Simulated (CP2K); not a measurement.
# CH2GaN (SMILES N#[C][GaH2]): a chain of runs

Wanted: a geometry optimisation (GFN2-xTB), then a short trajectory (GFN2-xTB) of CH2GaN. 

The calculation is run with CP2K 2026.2.

### Step 1. The structure to begin with

CH2GaN has 5 atoms, charge 0, and is taken as a singlet. As SMILES, `N#[C][GaH2]`. The shape comes from GFN2-xTB, which is rough for such elements, and wasn't checked as a minimum. The run starts from this shape.

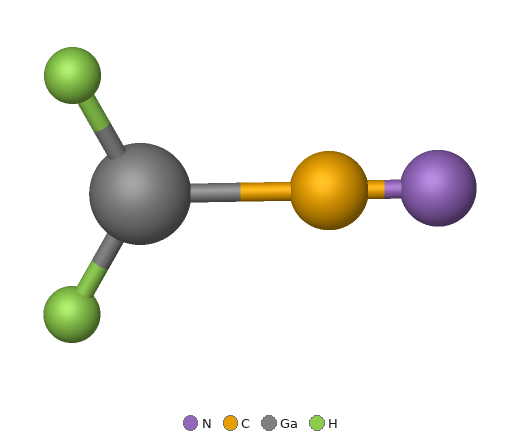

The structure, seen from a chosen angle (nitrogen purple, carbon amber, gallium grey, hydrogen green).

### Step 2. A structure relaxation at GFN2-xTB (run 1)

mol.inp

```
&GLOBAL
    PROJECT_NAME mol
    RUN_TYPE GEO_OPT
    PRINT_LEVEL LOW
&END GLOBAL

&FORCE_EVAL
    METHOD QS
    &DFT
        CHARGE 0
        MULTIPLICITY 1
        &QS
            METHOD XTB
            EPS_DEFAULT 1.0E-10
            &XTB
                GFN_TYPE TBLITE
                &TBLITE
                    METHOD GFN2
                &END TBLITE
                CHECK_ATOMIC_CHARGES F
            &END XTB
        &END QS
        &POISSON
            PERIODIC NONE
            POISSON_SOLVER ANALYTIC
        &END POISSON
        &SCF
            SCF_GUESS ATOMIC
            EPS_SCF 1.0E-06
            MAX_SCF 150
            ADDED_MOS 4
            &DIAGONALIZATION
                ALGORITHM STANDARD
            &END DIAGONALIZATION
            &MIXING
                METHOD DIRECT_P_MIXING
                ALPHA 0.4
            &END MIXING
            &SMEAR ON
                METHOD FERMI_DIRAC
                ELECTRONIC_TEMPERATURE [K] 300
            &END SMEAR
        &END SCF
        &PRINT
            &MOMENTS
                PERIODIC F
                REFERENCE COM
                MAX_MOMENT 1
            &END MOMENTS
            &MULLIKEN OFF
            &END MULLIKEN
            &HIRSHFELD OFF
            &END HIRSHFELD
        &END PRINT
    &END DFT
    &SUBSYS
        &CELL
            ABC [angstrom] 15.5 14.9 14.1
            PERIODIC NONE
        &END CELL
        &COORD
            N      1.710270    -1.066290     1.304080
            C      0.887360    -0.552650     0.685750
            Ga    -0.527260     0.327570    -0.401670
            H     -1.777850    -0.529290    -0.784540
            H     -0.292530     1.820650    -0.803630
        &END COORD
        &TOPOLOGY
            &CENTER_COORDINATES
            &END CENTER_COORDINATES
        &END TOPOLOGY
    &END SUBSYS
&END FORCE_EVAL

&MOTION
    &GEO_OPT
        OPTIMIZER BFGS
        MAX_ITER 100
        MAX_FORCE 4.5E-04
        RMS_FORCE 3.0E-04
    &END GEO_OPT
    &PRINT
        &TRAJECTORY
            &EACH
                GEO_OPT 1
            &END EACH
        &END TRAJECTORY
        &FORCES ON
            &EACH
                GEO_OPT 1
            &END EACH
        &END FORCES
        &RESTART OFF
        &END RESTART
        &RESTART_HISTORY OFF
        &END RESTART_HISTORY
    &END PRINT
&END MOTION
```

On the command line:

```bash
$ OMP_NUM_THREADS=1 cp2k.psmp mol.inp > mol.out
```

Output, shortened:

```text
CP2K| version string:                                       CP2K version 2026.2
[...]
 GLOBAL| Method name                                                        CP2K
[...]
 GLOBAL| Run type                                                        GEO_OPT
[...]
                             - Atoms:                                          5
[...]
                             - Spherical basis functions:                     19
[...]
 Number of electrons:                                                         14
[...]
  *** SCF run converged in    17 steps ***
[...]
 ENERGY| Total FORCE_EVAL ( QS ) energy [hartree]             -7.187608016615148
[...]
 OPT| Step number                                                              0
[...]
 OPT| Total energy [hartree]                                       -7.1876080166
[...]
 OPT| Step number                                                              1
[...]
 OPT| Total energy [hartree]                                       -7.1876088379
[...]
 ***                    GEOMETRY OPTIMIZATION COMPLETED                      ***
[...]
  *** SCF run converged in     1 steps ***
[...]
  Fermi energy:                                                -0.30070951300961
[...]
 TB_DIPOLE| Moment [Debye]         -1.22573540       0.76117740      -0.92997097
 TB_DIPOLE| Derivative [a.u.]       0.00000000       0.00000000       0.00000000
 ENERGY| Total FORCE_EVAL ( QS ) energy [hartree]             -7.187608837886955
[...]
```

Run time: 0.24 s. Hardware: 1 thread of Arm Neoverse V2, shared host.

### Step 3. A short trajectory at GFN2-xTB (NVE dynamics) (run 2)

calc.py

```python
import numpy as np
from ase import Atoms
from ase.calculators.cp2k import CP2K
from ase import units
from ase.md.verlet import VelocityVerlet
from ase.md.velocitydistribution import MaxwellBoltzmannDistribution, Stationary, ZeroRotation

atoms = Atoms(['N', 'C', 'Ga', 'H', 'H'],
              positions=[(9.493802, 6.006848, 8.104273),
                         (8.671354, 6.519402, 7.484811),
                         (7.256784, 7.400627, 6.398690),
                         (6.006030, 6.543531, 6.015232),
                         (7.490972, 8.893683, 5.995859)])
atoms.set_cell([15.5, 14.9, 14.1])
atoms.center()
inp = """
&FORCE_EVAL
  METHOD QUICKSTEP
  &DFT
    &QS
      METHOD XTB
      EPS_DEFAULT 1.0E-10
      &XTB
        GFN_TYPE TBLITE
        &TBLITE
          METHOD GFN2
        &END TBLITE
        CHECK_ATOMIC_CHARGES F
      &END XTB
    &END QS
    &POISSON
      PERIODIC NONE
      POISSON_SOLVER ANALYTIC
    &END POISSON
    &SCF
      SCF_GUESS ATOMIC
      EPS_SCF 1.0E-06
      MAX_SCF 150
      ADDED_MOS 4
      &DIAGONALIZATION
        ALGORITHM STANDARD
      &END DIAGONALIZATION
      &MIXING
        METHOD DIRECT_P_MIXING
        ALPHA 0.4
      &END MIXING
      &SMEAR ON
        METHOD FERMI_DIRAC
        ELECTRONIC_TEMPERATURE [K] 300
      &END SMEAR
    &END SCF
    &PRINT
      &MOMENTS
        PERIODIC F
        REFERENCE COM
        MAX_MOMENT 1
      &END MOMENTS
      &MULLIKEN OFF
      &END MULLIKEN
      &HIRSHFELD OFF
      &END HIRSHFELD
    &END PRINT
  &END DFT
  &SUBSYS
  &END SUBSYS
&END FORCE_EVAL
"""
cp2k = CP2K(command="cp2k.psmp -s", label="molecule", inp=inp, basis_set=None, basis_set_file=None, potential_file=None, pseudo_potential=None, xc=None, cutoff=None, max_scf=None, charge=None, uks=False,
            force_eval_method=None, print_level="LOW", poisson_solver=None, stress_tensor=False)
atoms.calc = cp2k
MaxwellBoltzmannDistribution(atoms, temperature_K=100, rng=np.random.default_rng(4492))
Stationary(atoms)
ZeroRotation(atoms)
dyn = VelocityVerlet(atoms, timestep=1 * units.fs, trajectory="md.traj")
def report():
    print(f"{dyn.nsteps:4d} {atoms.get_potential_energy():16.6f} {atoms.get_kinetic_energy():10.6f} {atoms.get_temperature():8.1f}")
dyn.attach(report)
print("step   Epot/eV   Ekin/eV   T/K")
dyn.run(50)
```

On the command line:

```bash
$ OMP_NUM_THREADS=1 python calc.py
```

Output, shortened:

```text
calc.py:71: DeprecationWarning: Use thermalize_momenta
  MaxwellBoltzmannDistribution(atoms, temperature_K=100, rng=np.random.default_rng(4492))
step   Epot/eV   Ekin/eV   T/K
   0      -195.584783   0.080611    124.7
   1      -195.578320   0.074252    114.9
   2      -195.561499   0.057910     89.6
   3      -195.542050   0.039082     60.5
   4      -195.529617   0.027025     41.8
   5      -195.529936   0.027219     42.1
   6      -195.541127   0.037896     58.6
   7      -195.555360   0.051603     79.8
   8      -195.564431   0.060450     93.5
   9      -195.564498   0.060636     93.8
  10      -195.556894   0.053324     82.5
  11      -195.545743   0.042436     65.7
  12      -195.534912   0.031730     49.1
  13      -195.526290   0.023109     35.8
  14      -195.519983   0.016784     26.0
  15      -195.515841   0.012703     19.7
  16      -195.514883   0.011879     18.4
  17      -195.519153   0.016225     25.1
  18      -195.529700   0.026628     41.2
  19      -195.544252   0.040794     63.1
  20      -195.556984   0.053080     82.1
  21      -195.561288   0.057149     88.4
  22      -195.553910   0.049932     77.3
  23      -195.537684   0.034227     53.0
  24      -195.520862   0.018015     27.9
  25      -195.512886   0.010367     16.0
  26      -195.518774   0.016082     24.9
[... 11 lines of this table left out ...]
  38      -195.543522   0.040380     62.5
  39      -195.552959   0.049721     76.9
  40      -195.563795   0.060304     93.3
  41      -195.572251   0.068434    105.9
  42      -195.573595   0.069568    107.6
  43      -195.565041   0.061120     94.6
  44      -195.548672   0.045216     70.0
  45      -195.531867   0.028998     44.9
  46      -195.523646   0.021090     32.6
  47      -195.528744   0.025986     40.2
  48      -195.544106   0.040778     63.1
  49      -195.560923   0.057033     88.2
  50      -195.570282   0.066150    102.4
```

molecule.out, shortened:

```text
CP2K| version string:                                       CP2K version 2026.2
[...]
 GLOBAL| Method name                                                        CP2K
[...]
 GLOBAL| Run type                                                   ENERGY_FORCE
[...]
 *** WARNING in qs_kind_types.F:2330 :: Information provided in the input ***
 *** file regarding BASIS for KIND <N> will be ignored!                   ***
 *** WARNING in qs_kind_types.F:2330 :: Information provided in the input ***
 *** file regarding BASIS for KIND <C> will be ignored!                   ***
 *** WARNING in qs_kind_types.F:2330 :: Information provided in the input ***
 *** file regarding BASIS for KIND <Ga> will be ignored!                  ***
 *** WARNING in qs_kind_types.F:2330 :: Information provided in the input ***
 *** file regarding BASIS for KIND <H> will be ignored!                   ***
[...]
                             - Atoms:                                          5
[...]
                             - Spherical basis functions:                     19
[...]
 Number of electrons:                                                         14
[...]
  *** SCF run converged in    17 steps ***
[...]
 ENERGY| Total FORCE_EVAL ( QS ) energy [hartree]             -7.187608838009312
[...]
  *** SCF run converged in     9 steps ***
[...]
  Fermi energy:                                                -0.30493633111741
[...]
 TB_DIPOLE| Moment [Debye]         -1.13392721       0.78607893      -0.85731130
 TB_DIPOLE| Derivative [a.u.]       0.00000000       0.00000000       0.00000000
 ENERGY| Total FORCE_EVAL ( QS ) energy [hartree]             -7.186860899499893
[...]
```

Wall time 1.6 s (1 thread of Arm Neoverse V2, shared host).

The path in brief:

| step | potential energy change (eV) | largest force (eV/Å) | temperature (K) |
| --- | --- | --- | --- |
| 0 | 0.0000 | 0.0078 | 125 |
| 3 | 0.0427 | 1.5468 | 60 |
| 6 | 0.0437 | 0.6919 | 59 |
| 9 | 0.0203 | 1.3317 | 94 |
| 12 | 0.0499 | 1.4871 | 49 |
| 15 | 0.0689 | 1.0351 | 20 |
| 18 | 0.0551 | 1.9053 | 41 |
| 21 | 0.0235 | 0.4554 | 88 |
| 24 | 0.0639 | 1.6690 | 28 |
| 27 | 0.0489 | 1.3088 | 50 |
| 30 | 0.0142 | 0.9680 | 103 |
| 33 | 0.0458 | 1.7272 | 56 |
| 36 | 0.0517 | 0.5936 | 46 |
| 39 | 0.0318 | 1.5479 | 77 |
| 42 | 0.0112 | 0.7910 | 108 |
| 45 | 0.0529 | 1.1866 | 45 |
| 48 | 0.0407 | 1.4017 | 63 |
| 50 | 0.0145 | 0.4635 | 102 |

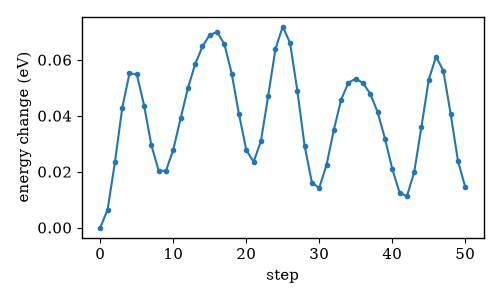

Energy along the run.

### Step 4. Outcome

| quantity | value |
| --- | --- |
| run 1, GFN2-xTB: total energy at the end | -7.18761 Eh |
| run 1, GFN2-xTB: dipole moment (from atomic charges alone) | 1.72 D |
| run 2, GFN2-xTB: potential energy of the last frame | -7.18708 Eh |

In words: The dipole (run 1, GFN2-xTB) comes from point charges on the atoms alone, without atomic dipoles, so it is partial. The optimisation (run 1, GFN2-xTB) took 1 steps and changed the energy by -0.000 eV. The run spans only 50 fs, so it is not equilibrated: the temperature averages 68 K over its second half, against 125 K at the start, as kinetic energy flows into the vibrations of a start near a minimum.
